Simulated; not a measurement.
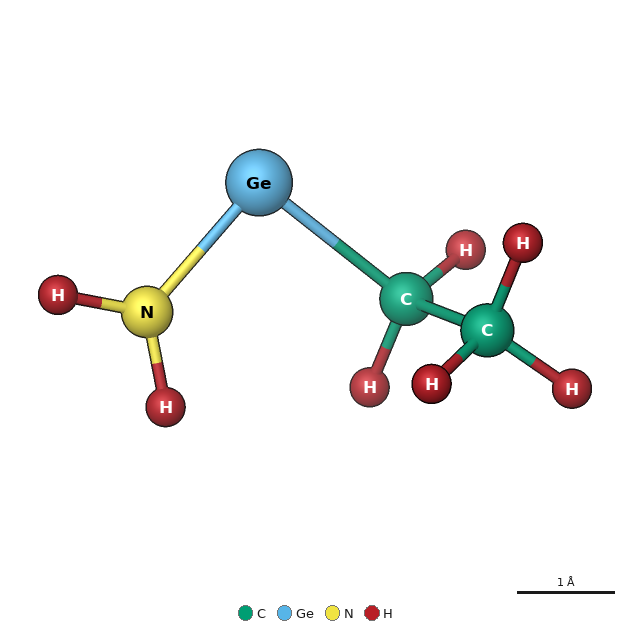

Starting geometry of the run.

Input file:

```yaml
crystal:
  periodic: [false, false, false]
  atoms:
    - {symbol: C, position_ang: [-0.732715, 1.222909, 0.375809]}
    - {symbol: C, position_ang: [-0.261579, -0.132999, 0.898890]}
    - {symbol: Ge, position_ang: [1.621491, -0.488074, 0.293338]}
    - {symbol: N, position_ang: [1.158386, -1.282982, -1.276229]}
    - {symbol: H, position_ang: [-0.768225, 1.241294, -0.717151]}
    - {symbol: H, position_ang: [-1.733024, 1.476616, 0.739144]}
    - {symbol: H, position_ang: [-0.065305, 2.032611, 0.688918]}
    - {symbol: H, position_ang: [-0.924822, -0.933975, 0.555561]}
    - {symbol: H, position_ang: [-0.284914, -0.140953, 1.992922]}
    - {symbol: H, position_ang: [0.213222, -1.462637, -1.581730]}
    - {symbol: H, position_ang: [1.842884, -1.588808, -1.948874]}
basis:
  gaussian: {orbitals: "6-31G*"}
hamiltonian: {xc: {name: r2SCAN}}
md: {timestep: 0.5 fs, n_steps: 20, ensemble: nve, temperature: 700, initial_velocities: maxwell_boltzmann, seed: 927}
```

It was started with:

```sh
dft run in.yaml --threads 4 --pin off --events-out ev --progress --plain --max-ram 10444MiB
```

Result (its end):

```
mean field -60185.57766330 eV, -2211.7791838765 hartree, gradient 2.6e-5 eV, S^2 0.000000; 1 other end points of the search recorded, 0 dependent functions left out
the calculation of the forces begins
reference -60185.57767237 eV, -2211.7791842098 hartree; 29, 29 occupied and 65, 65 virtual orbitals, 1185 factors
md step    20: t =    10.00 fs  T =   436.0 K  F+E_penalty+E_count = -60185.57766330 eV  E_kin = 0.507207 eV  conserved = -60185.07045610 eV  (31 SCF iters)
Total energy: -60185.57767237 eV, -2211.7791842098 hartree
Atom 0 at    -0.696006     1.206373     0.373471 Å, force    -0.561285    -0.523864    -1.406969 eV/Å
Atom 1 at    -0.270139    -0.164656     0.875457 Å, force     0.961314     0.715397     0.922519 eV/Å
Atom 2 at     1.621746    -0.473922     0.309789 Å, force     0.755055    -0.545281    -0.874820 eV/Å
Atom 3 at     1.150395    -1.291977    -1.330140 Å, force    -1.333617     0.513564     1.345363 eV/Å
Atom 4 at    -0.828632     1.204675    -0.741541 Å, force     0.086603    -0.113573     0.682993 eV/Å
Atom 5 at    -1.654866     1.493353     0.790157 Å, force    -0.327288     0.359656     0.246296 eV/Å
Atom 6 at     0.037264     1.969682     0.558215 Å, force     0.457847     0.659080     0.432020 eV/Å
Atom 7 at    -0.853153    -0.938162     0.465890 Å, force    -1.206051    -1.183009    -0.645032 eV/Å
Atom 8 at    -0.367723    -0.243346     1.980053 Å, force     0.196344     0.136153    -0.398170 eV/Å
Atom 9 at     0.126255    -1.381166    -1.361680 Å, force     0.484077    -0.174296    -0.415665 eV/Å
Atom 10 at     1.577933    -1.801348    -2.091440 Å, force     0.487001     0.156174     0.111467 eV/Å
Dipole moment:    -0.334418    -0.162484    -0.184986 e Å
```

Self-consistency was reached.

Run time: the calculation behind this (11 atoms in its input) took 20 s on 4 threads of Intel Xeon 6975P-C. The host was shared, so the time is rough. The program was a development build.
